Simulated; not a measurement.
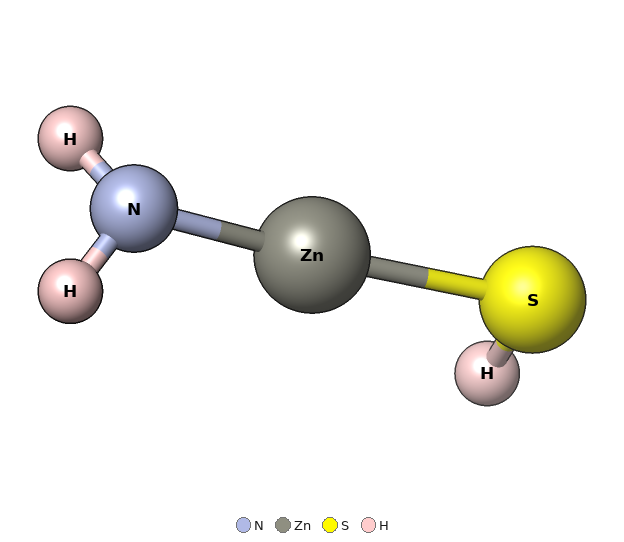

The geometry was computed by an optimisation with PBE0-D4/def2-TZVP. No frequency run is at hand to confirm it as a minimum. Properties computed with RKS PBE0-D4/def2-TZVPP.

What does the calculation give?

The species is H₃NSZn (`[NH2][Zn][SH]`).
- HOMO energy (Kohn–Sham orbital): −7.10 eV
- LUMO energy (Kohn–Sham orbital): −0.63 eV
- HOMO–LUMO gap: 6.47 eV

Cost: the PBE0-D4/def2-TZVPP run behind this (6 atoms in its input) took 3.4 s of wall time on 2 threads of Arm Neoverse V1. The host was shared, so the time is rough. The program was a development build.
